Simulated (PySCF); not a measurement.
## C8H13F: NMR shielding calculation

- system: C8H13F
- method: GIAO LDA/def2-SVP NMR shielding, non-relativistic, gas phase (PySCF 2.14.0)

The geometry comes from this level: GFN2-xTB. Figures and captions count atoms from 1; the log counts them from 0 in places.

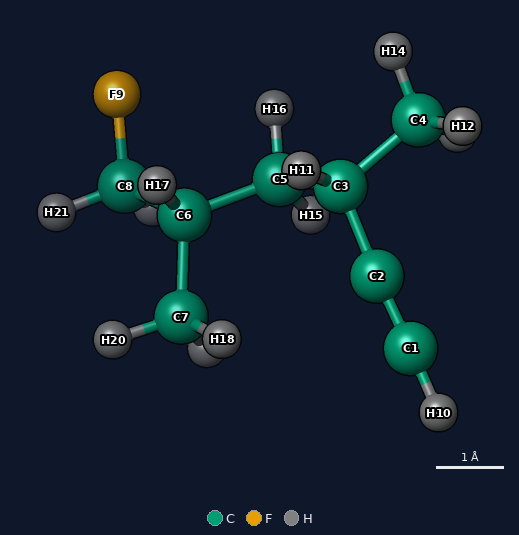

Fig. 1: The input geometry (ball-and-stick view, seen at a tilt; atoms are numbered from 1 in the order of the input).

## Results in brief

| quantity | value |
| --- | --- |
| outcome | converged |
| total energy | −408.573140 hartree |
| HOMO | −6.46 eV |
| LUMO | 0.12 eV |
| dipole moment | 0.91 D |
| isotropic shielding, C | 100.3 to 177.8 ppm |
| isotropic shielding, F | 421.2 ppm |
| isotropic shielding, H | 26.7 to 31.1 ppm |
| hardware | 1 CPU thread, shared host |
| wall time | 28 s |
| peak memory | 0.71 GiB |

## Input
```
{"job": {"xc": "LDA", "basis": "def2-SVP", "kind": "nmr", "pop": false}, "charge": 0, "multiplicity": 1}
C      2.016189    -2.290360     0.113555
C      1.671822    -1.156924     0.285004
C      1.313700     0.240357     0.457550
C      2.478001     1.110622    -0.029732
C      0.024258     0.592287    -0.302532
C     -1.264349     0.189440     0.423585
C     -1.482762    -1.319783     0.448021
C     -2.461416     0.856229    -0.253142
F     -2.382152     2.225599    -0.149772
H      2.295974    -3.291977    -0.024096
H      1.159379     0.427318     1.527899
H      3.395506     0.842979     0.489827
H      2.633906     0.967577    -1.096927
H      2.266083     2.161457     0.155293
H      0.047365     0.125504    -1.290357
H      0.003701     1.675716    -0.442274
H     -1.217656     0.563068     1.453088
H     -0.655400    -1.813963     0.948155
H     -1.549368    -1.708994    -0.565650
H     -2.403714    -1.564330     0.972968
H     -3.403219     0.563590     0.221969
H     -2.496257     0.623972    -1.322659
```

The first line tells a small driver script what to run in PySCF; the rest is the geometry in Å.

Launched with:
```bash
OMP_NUM_THREADS=1 python <driver script> task.json out
```

## What the program printed
```
coarse grid: 17840 points
cycle   1  E = -408.3308903075  dE =  6.399e-01  |g| = 7.566e-01  |ddm| = 4.972e+00
cycle   2  E = -408.1772062323  dE =  1.537e-01  |g| = 1.126e+00  |ddm| = 2.353e+00
cycle   3  E = -408.4698701664  dE = -2.927e-01  |g| = 1.821e-01  |ddm| = 1.523e+00
cycle   4  E = -408.4739261100  dE = -4.056e-03  |g| = 1.223e-01  |ddm| = 2.701e-01
cycle   5  E = -408.4774448842  dE = -3.519e-03  |g| = 3.819e-02  |ddm| = 1.222e-01
cycle   6  E = -408.4777737594  dE = -3.289e-04  |g| = 7.659e-03  |ddm| = 4.270e-02
cycle   7  E = -408.4777849886  dE = -1.123e-05  |g| = 2.678e-03  |ddm| = 1.173e-02
cycle   8  E = -408.4777867027  dE = -1.714e-06  |g| = 4.422e-04  |ddm| = 3.661e-03
final grid: 171104 points
cycle   9  E = -408.5731307640  dE = -9.115e-05  |g| = 6.137e-03  |ddm| = 7.118e-02
cycle  10  E = -408.5731164075  dE =  1.436e-05  |g| = 1.003e-02  |ddm| = 1.549e-02
cycle  11  E = -408.5731395326  dE = -2.313e-05  |g| = 1.789e-03  |ddm| = 1.055e-02
cycle  12  E = -408.5731400897  dE = -5.571e-07  |g| = 8.189e-04  |ddm| = 2.383e-03
cycle  13  E = -408.5731402507  dE = -1.610e-07  |g| = 2.812e-04  |ddm| = 9.909e-04
cycle  14  E = -408.5731402671  dE = -1.637e-08  |g| = 4.083e-05  |ddm| = 2.994e-04
cycle  15  E = -408.5731402674  dE = -3.201e-10  |g| = 1.657e-05  |ddm| = 6.633e-05
```

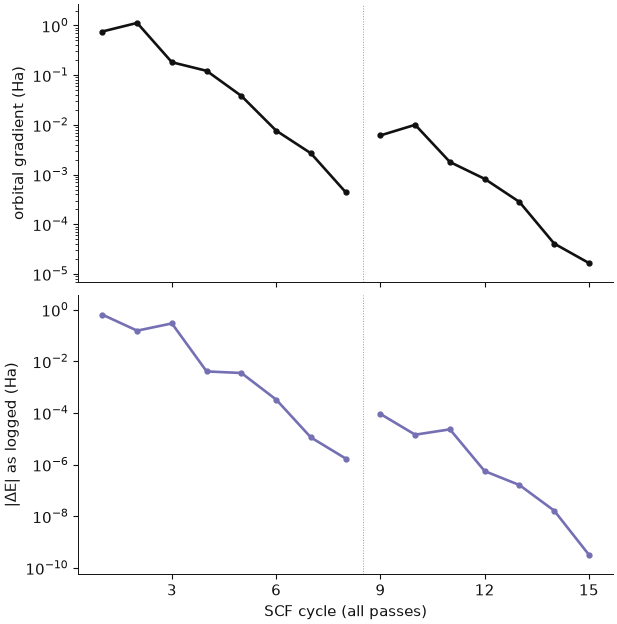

Fig. 2: Convergence of the self-consistent field: orbital gradient and size of the energy change against the SCF cycle. The dotted line marks the change from a coarse to the final integration grid. The first 8 cycles use a coarse grid, the final grid takes over at cycle 9, and the field converges after 15 cycles in all.

```
converged SCF energy = -408.5731402674

GIAO shielding tensors (ppm)
atom      isotropic    diamagn.    paramagn.     s11        s22        s33       span
  0 C      121.042     263.860    -142.819     60.406     61.998    240.721    180.315
  1 C      100.349     247.349    -147.000      0.300     11.080    289.665    289.365
  2 C      165.709     252.888     -87.179    159.178    163.448    174.503     15.325
  3 C      168.674     243.362     -74.688    145.801    167.337    192.884     47.082
  4 C      148.731     251.105    -102.374    129.773    146.795    169.625     39.852
  5 C      150.472     246.768     -96.296    141.601    146.402    163.413     21.812
  6 C      177.835     248.039     -70.204    164.530    178.230    190.745     26.216
  7 C      101.816     243.834    -142.018     63.181     89.099    153.168     89.987
  8 F      421.160     471.266     -50.106    376.087    423.810    463.582     87.494
  9 H       30.230      36.184      -5.955     25.213     25.683     39.793     14.579
 10 H       28.875      31.188      -2.313     26.004     27.676     32.945      6.940
 11 H       30.024      26.136       3.888     25.574     27.910     36.589     11.015
 12 H       30.125      29.072       1.053     26.963     28.555     34.857      7.894
 13 H       30.259      28.573       1.686     25.812     28.317     36.649     10.837
 14 H       30.177      35.013      -4.836     27.505     30.386     32.639      5.134
 15 H       29.154      33.815      -4.661     22.978     31.724     32.760      9.781
 16 H       29.441      32.322      -2.881     27.052     27.905     33.366      6.314
 17 H       28.863      32.374      -3.511     22.439     29.550     34.601     12.162
 18 H       31.058      32.120      -1.062     28.131     28.837     36.207      8.076
 19 H       30.706      29.143       1.564     26.158     28.203     37.758     11.600
 20 H       26.675      27.507      -0.832     21.870     28.690     29.465      7.595
 21 H       27.092      30.172      -3.079     23.066     28.440     29.771      6.705
```

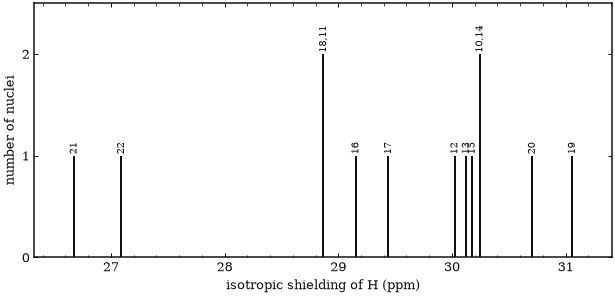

Fig. 3: Isotropic shieldings of the hydrogen nuclei in this fixed geometry, labelled by atom number; shielding grows to the right, so chemical shift grows to the left. The least shielded is H21 (26.7 ppm), the most shielded H19 (31.1 ppm).

Hardware: one thread of Arm Neoverse V2. The machine was shared with other jobs.
